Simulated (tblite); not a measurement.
**CH12SSi4: geometry relaxation (part 1 of 3)**

System: CH12SSi4.
Method: GFN2-xTB geometry optimisation, gas phase (tblite 0.8.0).

It belongs to a series of runs on one base structure; here: C replaced by Si.

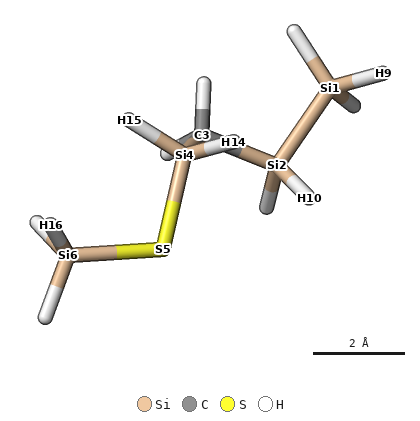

Fig. 1: The structure as given in the input (stick view, seen at a tilt; atoms are numbered from 1 in the order of the input).

## Input file
```
{"job": {"kind": "relax", "xc": "GFN2-xTB", "basis": "xTB"}, "charge": 0, "multiplicity": 1}
Si    -3.721300    -0.151100     0.344900
Si    -1.715200    -0.644200    -0.481700
C     -0.444600    -0.145800     0.801500
Si     0.844100     1.009400     0.103900
S      2.199500    -0.009600    -1.215100
Si     4.081100    -0.137700    -0.218900
H     -3.639000     0.315200     1.738000
H     -4.549000    -1.348400     0.199600
H     -4.362900     0.950800    -0.401200
H     -1.489600    -0.036200    -1.773800
H     -1.665200    -2.111500    -0.631500
H     -0.002500    -1.081700     1.189000
H     -0.995800     0.399100     1.627600
H      0.299400     2.127200    -0.635300
H      1.635000     1.465900     1.281000
H      4.667400     1.173200     0.085200
H      5.039400    -0.985600    -0.907900
H      3.810200    -0.782500     1.088900
```

The first line tells a small driver script what to run in tblite; the rest is the geometry in Å.

Launched with:
```bash
OMP_NUM_THREADS=1 python <driver script> task.json out
```

## The program's output
```
step      E/eV     max force
  0    -501.84901    1.269
  1    -501.94916    0.608
  2    -501.99701    0.554
  3    -502.02480    0.523
  4    -502.08464    0.418
  5    -502.10761    0.336
  6    -502.12365    0.310
  7    -502.13650    0.258
  8    -502.15042    0.296
  9    -502.16214    0.241
 10    -502.16776    0.123
 11    -502.16943    0.086
 12    -502.17062    0.103
 13    -502.17242    0.110
 14    -502.17450    0.109
 15    -502.17616    0.079
 16    -502.17699    0.068
 17    -502.17746    0.057
 18    -502.17792    0.059
 19    -502.17844    0.058
 20    -502.17890    0.060
 21    -502.17926    0.041
 22    -502.17955    0.045
 23    -502.17983    0.045
 24    -502.18011    0.042
 25    -502.18035    0.044
 26    -502.18053    0.038
 27    -502.18069    0.029
 28    -502.18083    0.031
 29    -502.18096    0.028
 30    -502.18109    0.029
 31    -502.18122    0.028
 32    -502.18136    0.031
 33    -502.18151    0.031
 34    -502.18166    0.027
 35    -502.18180    0.025
 36    -502.18192    0.029
 37    -502.18203    0.025
 38    -502.18216    0.035
 39    -502.18229    0.038
 40    -502.18244    0.025
 41    -502.18257    0.025
 42    -502.18269    0.025
 43    -502.18279    0.036
 44    -502.18289    0.033
 45    -502.18302    0.031
 46    -502.18320    0.045
 47    -502.18347    0.054
 48    -502.18382    0.066
 49    -502.18413    0.060
 50    -502.18433    0.031
 51    -502.18445    0.034
 52    -502.18462    0.044
 53    -502.18486    0.051
 54    -502.18512    0.050
 55    -502.18531    0.028
 56    -502.18542    0.031
 57    -502.18554    0.039
 58    -502.18574    0.053
 59    -502.18604    0.071
 60    -502.18638    0.064
 61    -502.18661    0.035
 62    -502.18676    0.033
 63    -502.18694    0.045
 64    -502.18727    0.058
 65    -502.18784    0.079
 66    -502.18865    0.081
 67    -502.18959    0.082
 68    -502.19057    0.076
 69    -502.19150    0.063
 70    -502.19242    0.071
 71    -502.19338    0.066
 72    -502.19411    0.114
 73    -502.19500    0.156
 74    -502.19672    0.088
 75    -502.19919    0.059
 76    -502.20222    0.076
 77    -502.20314    0.087
 78    -502.20385    0.073
 79    -502.20462    0.054
 80    -502.20571    0.069
 81    -502.20679    0.078
 82    -502.20762    0.066
 83    -502.20818    0.060
 84    -502.20865    0.053
 85    -502.20919    0.068
 86    -502.21006    0.087
 87    -502.21113    0.078
 88    -502.21249    0.077
 89    -502.21344    0.081
 90    -502.21456    0.084
 91    -502.21510    0.052
 92    -502.21588    0.059
 93    -502.21697    0.094
 94    -502.21822    0.109
 95    -502.22005    0.131
 96    -502.22036    0.122
 97    -502.22241    0.071
 98    -502.22317    0.075
 99    -502.22480    0.073
100    -502.22569    0.068
101    -502.22784    0.113
102    -502.22947    0.152
103    -502.23204    0.164
104    -502.23437    0.163
105    -502.23379    0.251
106    -502.23829    0.118
107    -502.23996    0.084
108    -502.24224    0.072
109    -502.24445    0.072
110    -502.24626    0.111
111    -502.24787    0.072
112    -502.24821    0.194
113    -502.25009    0.083
114    -502.25122    0.060
115    -502.25281    0.066
116    -502.25448    0.099
117    -502.25619    0.089
118    -502.25817    0.074
119    -502.25954    0.064
120    -502.26033    0.080
121    -502.26087    0.064
122    -502.26150    0.054
123    -502.26254    0.070
124    -502.26352    0.084
125    -502.26454    0.064
126    -502.26532    0.054
127    -502.26594    0.053
128    -502.26650    0.063
129    -502.26706    0.056
130    -502.26771    0.054
131    -502.26852    0.056
132    -502.26961    0.079
133    -502.27099    0.104
134    -502.27243    0.083
135    -502.27352    0.059
136    -502.27423    0.053
137    -502.27490    0.085
138    -502.27583    0.106
139    -502.27713    0.097
140    -502.27859    0.070
141    -502.27970    0.073
142    -502.28032    0.068
143    -502.28075    0.064
144    -502.28117    0.045
145    -502.28164    0.049
146    -502.28220    0.047
147    -502.28277    0.059
148    -502.28327    0.050
149    -502.28369    0.038
150    -502.28405    0.042
151    -502.28441    0.049
152    -502.28479    0.053
153    -502.28519    0.052
154    -502.28570    0.053
155    -502.28647    0.065
156    -502.28757    0.085
157    -502.28885    0.072
158    -502.28992    0.073
159    -502.29067    0.064
160    -502.29127    0.056
161    -502.29196    0.061
162    -502.29275    0.049
163    -502.29340    0.060
164    -502.29382    0.048
165    -502.29424    0.044
166    -502.29464    0.039
167    -502.29507    0.050
168    -502.29546    0.042
169    -502.29578    0.035
170    -502.29599    0.036
171    -502.29617    0.027
172    -502.29636    0.031
173    -502.29658    0.031
174    -502.29683    0.037
175    -502.29708    0.043
176    -502.29735    0.048
177    -502.29767    0.048
178    -502.29803    0.042
179    -502.29838    0.031
180    -502.29866    0.034
181    -502.29887    0.039
182    -502.29907    0.041
183    -502.29931    0.036
184    -502.29968    0.052
185    -502.30020    0.065
186    -502.30084    0.071
187    -502.30157    0.072
188    -502.30230    0.053
189    -502.30310    0.057
190    -502.30407    0.082
191    -502.30507    0.115
192    -502.30592    0.105
193    -502.30668    0.080
194    -502.30708    0.032
195    -502.30727    0.031
196    -502.30757    0.034
197    -502.30774    0.035
198    -502.30802    0.034
199    -502.30830    0.032
200    -502.30858    0.036
201    -502.30881    0.039
202    -502.30901    0.048
203    -502.30921    0.041
204    -502.30941    0.033
205    -502.30959    0.030
206    -502.30974    0.025
207    -502.30991    0.025
208    -502.31007    0.027
209    -502.31022    0.035
210    -502.31036    0.029
211    -502.31050    0.034
212    -502.31066    0.032
213    -502.31082    0.035
214    -502.31097    0.041
215    -502.31110    0.033
216    -502.31126    0.040
217    -502.31145    0.042
218    -502.31163    0.032
219    -502.31177    0.028
220    -502.31191    0.030
221    -502.31204    0.027
222    -502.31217    0.028
223    -502.31225    0.020
224    -502.31230    0.017
225    -502.31234    0.015
226    -502.31238    0.016
227    -502.31243    0.023
228    -502.31251    0.032
229    -502.31260    0.033
230    -502.31269    0.023
231    -502.31275    0.020
232    -502.31281    0.018
233    -502.31288    0.026
234    -502.31300    0.040
235    -502.31323    0.047
236    -502.31360    0.068
237    -502.31410    0.081
238    -502.31464    0.077
239    -502.31524    0.076
240    -502.31587    0.090
241    -502.31658    0.073
242    -502.31754    0.077
243    -502.31832    0.071
244    -502.31904    0.068
245    -502.31969    0.057
246    -502.32038    0.050
247    -502.32109    0.067
248    -502.32160    0.052
249    -502.32175    0.085
250    -502.32208    0.053
251    -502.32233    0.031
252    -502.32253    0.027
253    -502.32273    0.042
254    -502.32288    0.033
255    -502.32315    0.020
256    -502.32328    0.025
257    -502.32339    0.025
258    -502.32347    0.020
259    -502.32355    0.019
260    -502.32358    0.016
261    -502.32362    0.013
262    -502.32367    0.015
263    -502.32369    0.017
264    -502.32372    0.019
265    -502.32375    0.017
266    -502.32378    0.011
267    -502.32379    0.007
```

## Trajectory as extended XYZ (Å, eV, eV/Å), 27 of the 268 frames kept, from step=0 to step=267
```
18
Properties=species:S:1:pos:R:3:forces:R:3 step=0 energy=-501.84901
Si   -3.7213   -0.1511    0.3449   -1.1240   0.5620   0.1770
Si   -1.7152   -0.6442   -0.4817    0.2100  -0.8610  -0.5610
C    -0.4446   -0.1458    0.8015   -0.3290   0.0160   0.9490
Si    0.8441    1.0094    0.1039    0.7970   0.3120   0.9110
S     2.1995   -0.0096   -1.2151    0.0530  -0.0770  -0.3930
Si    4.0811   -0.1377   -0.2189    0.2600  -0.1320   1.0230
H    -3.6390    0.3152    1.7380   -0.1830  -0.1250  -0.0420
H    -4.5490   -1.3484    0.1996   -0.1990   0.1260   0.1890
H    -4.3629    0.9508   -0.4012   -0.0440  -0.1880   0.1640
H    -1.4896   -0.0362   -1.7738    0.1840   0.0760  -0.3730
H    -1.6652   -2.1115   -0.6315    0.1980   0.0690  -0.1620
H    -0.0025   -1.0817    1.1890   -0.1020   0.6660   0.1220
H    -0.9958    0.3991    1.6276    0.8190  -0.7240  -0.6450
H     0.2994    2.1272   -0.6353   -0.0480   0.1080  -0.1510
H     1.6350    1.4659    1.2810   -0.0920   0.0240  -0.4190
H     4.6674    1.1732    0.0852   -0.1820  -0.0600  -0.2140
H     5.0394   -0.9856   -0.9079   -0.2210   0.0620  -0.2860
H     3.8102   -0.7825    1.0889    0.0020   0.1470  -0.2910
18
Properties=species:S:1:pos:R:3:forces:R:3 step=10 energy=-502.16776
Si   -3.7898   -0.1317    0.3216   -0.1160  -0.0140   0.0390
Si   -1.7159   -0.7019   -0.5166    0.0010   0.0010   0.0480
C    -0.4165   -0.1586    0.7870    0.0480   0.0240  -0.0350
Si    0.9245    1.0184    0.1627   -0.0440   0.0770   0.0370
S     2.2519    0.0152   -1.2056   -0.0390  -0.0600  -0.0670
Si    4.0898   -0.1579   -0.1287    0.0260  -0.0010  -0.0010
H    -3.7387    0.2812    1.7341    0.0050   0.0040  -0.0580
H    -4.6958   -1.2848    0.2901   -0.0380   0.0590  -0.0170
H    -4.4643    0.9678   -0.3823    0.0420  -0.0820   0.0240
H    -1.4288   -0.0824   -1.8134    0.0260   0.0160  -0.0220
H    -1.5765   -2.1500   -0.7219    0.0330  -0.0200  -0.0010
H     0.0549   -1.0404    1.2229   -0.0470   0.0230   0.0030
H    -0.9349    0.3546    1.5986    0.0490  -0.0660   0.0300
H     0.3463    2.0998   -0.6242    0.0170   0.0420  -0.0010
H     1.7279    1.5451    1.2675    0.0110  -0.0010  -0.0310
H     4.6206    1.1910    0.0450    0.0030  -0.0410   0.0700
H     4.9387   -0.9591   -0.9951   -0.0510  -0.0040   0.0360
H     3.7977   -0.8000    1.1523    0.0730   0.0440  -0.0530
18
Properties=species:S:1:pos:R:3:forces:R:3 step=21 energy=-502.17926
Si   -3.8101   -0.1523    0.3227    0.0200  -0.0070  -0.0120
Si   -1.7184   -0.7060   -0.5079   -0.0280   0.0160   0.0240
C    -0.4115   -0.1513    0.7873    0.0130   0.0120  -0.0110
Si    0.9196    1.0359    0.1601    0.0200   0.0120  -0.0220
S     2.2339   -0.0005   -1.2057    0.0200   0.0020   0.0360
Si    4.0824   -0.1562   -0.1359   -0.0200  -0.0030  -0.0040
H    -3.7454    0.2823    1.7268   -0.0140  -0.0180  -0.0290
H    -4.7557   -1.2718    0.2881    0.0150   0.0150   0.0010
H    -4.4607    0.9481   -0.3950    0.0150  -0.0130  -0.0080
H    -1.4197   -0.0795   -1.8031   -0.0180  -0.0040   0.0310
H    -1.5494   -2.1522   -0.7196    0.0040   0.0110   0.0120
H     0.0691   -1.0375    1.2029    0.0010   0.0090   0.0020
H    -0.9162    0.3395    1.6205   -0.0020  -0.0270  -0.0010
H     0.3616    2.1321   -0.6218   -0.0070   0.0090  -0.0020
H     1.7481    1.5561    1.2476    0.0010   0.0020   0.0090
H     4.6199    1.1840    0.0780   -0.0090  -0.0170  -0.0200
H     4.9128   -0.9710   -1.0039   -0.0090   0.0150  -0.0020
H     3.8309   -0.7932    1.1529   -0.0030  -0.0140  -0.0040
18
Properties=species:S:1:pos:R:3:forces:R:3 step=31 energy=-502.18122
Si   -3.8140   -0.1585    0.3168    0.0160  -0.0020  -0.0050
Si   -1.7169   -0.7047   -0.4943   -0.0110  -0.0110  -0.0130
C    -0.4031   -0.1439    0.7896   -0.0140  -0.0070   0.0020
Si    0.9199    1.0517    0.1595    0.0130  -0.0150   0.0060
S     2.2276   -0.0049   -1.1976    0.0020   0.0140   0.0190
Si    4.0777   -0.1642   -0.1334   -0.0090  -0.0020  -0.0050
H    -3.7600    0.2744    1.7195   -0.0180   0.0090   0.0040
H    -4.7646   -1.2722    0.2818    0.0060  -0.0040  -0.0120
H    -4.4482    0.9404   -0.4168    0.0000  -0.0060   0.0030
H    -1.4341   -0.0714   -1.7885    0.0030  -0.0090   0.0060
H    -1.5402   -2.1506   -0.7038    0.0020   0.0200   0.0040
H     0.0863   -1.0311    1.1926    0.0150   0.0070   0.0060
H    -0.9086    0.3293    1.6318    0.0110   0.0100   0.0080
H     0.3628    2.1480   -0.6237    0.0030  -0.0050   0.0050
H     1.7517    1.5644    1.2489   -0.0080   0.0120  -0.0060
H     4.6151    1.1771    0.0719   -0.0100  -0.0160   0.0040
H     4.9043   -0.9681   -1.0146   -0.0030  -0.0030   0.0020
H     3.8357   -0.8096    1.1543    0.0020   0.0060  -0.0270
18
Properties=species:S:1:pos:R:3:forces:R:3 step=41 energy=-502.18257
Si   -3.8141   -0.1617    0.3145    0.0000   0.0040  -0.0110
Si   -1.7105   -0.7012   -0.4789    0.0110  -0.0170  -0.0120
C    -0.3940   -0.1378    0.8011   -0.0070  -0.0080   0.0080
Si    0.9220    1.0622    0.1670    0.0000   0.0050   0.0010
S     2.2178    0.0013   -1.1962    0.0130   0.0050   0.0020
Si    4.0720   -0.1744   -0.1438    0.0020  -0.0030   0.0100
H    -3.8008    0.2791    1.7151    0.0010  -0.0020   0.0100
H    -4.7557   -1.2813    0.2559   -0.0020  -0.0120  -0.0010
H    -4.4395    0.9306   -0.4349   -0.0090   0.0100  -0.0070
H    -1.4378   -0.0743   -1.7784    0.0160   0.0020   0.0100
H    -1.5275   -2.1460   -0.6891   -0.0010   0.0110   0.0110
H     0.1067   -1.0223    1.1962   -0.0040  -0.0080   0.0070
H    -0.8943    0.3286    1.6501   -0.0010   0.0110   0.0050
H     0.3631    2.1536   -0.6197   -0.0140   0.0120  -0.0090
H     1.7477    1.5906    1.2531    0.0120  -0.0060  -0.0060
H     4.6055    1.1666    0.0744    0.0010  -0.0250  -0.0010
H     4.8965   -0.9754   -1.0311   -0.0170   0.0170   0.0060
H     3.8343   -0.8320    1.1387    0.0000   0.0060  -0.0230
18
Properties=species:S:1:pos:R:3:forces:R:3 step=51 energy=-502.18445
Si   -3.8184   -0.1618    0.2984    0.0050  -0.0100  -0.0050
Si   -1.6969   -0.6963   -0.4507    0.0240  -0.0010  -0.0040
C    -0.3831   -0.1270    0.8297   -0.0050   0.0090   0.0040
Si    0.9159    1.0817    0.1737    0.0030  -0.0030   0.0070
S     2.2039    0.0311   -1.2025    0.0180  -0.0110  -0.0270
Si    4.0580   -0.1905   -0.1590    0.0050  -0.0010   0.0000
H    -3.8569    0.2737    1.7005    0.0180  -0.0010  -0.0010
H    -4.7316   -1.3033    0.2123   -0.0190   0.0010  -0.0030
H    -4.4410    0.9223   -0.4661    0.0010  -0.0050  -0.0020
H    -1.3975   -0.0774   -1.7479   -0.0050  -0.0020  -0.0070
H    -1.5069   -2.1418   -0.6477   -0.0100   0.0010   0.0080
H     0.1215   -1.0107    1.2226    0.0090   0.0220   0.0030
H    -0.8783    0.3404    1.6810   -0.0140   0.0030   0.0030
H     0.3398    2.1647   -0.6145   -0.0090  -0.0070   0.0140
H     1.7618    1.6172    1.2393    0.0040   0.0080   0.0170
H     4.6108    1.1371    0.0888   -0.0030  -0.0150   0.0030
H     4.8701   -0.9758   -1.0711   -0.0140   0.0090   0.0050
H     3.8200   -0.8772    1.1073   -0.0060   0.0020  -0.0140
```

Timing: the GFN2-xTB geometry optimisation behind this (18 atoms in its input) needed 4.9 s of wall time on one thread of Arm Neoverse N1, with a peak memory of 0.18 GiB. The host was shared with other jobs, which can slow a run.
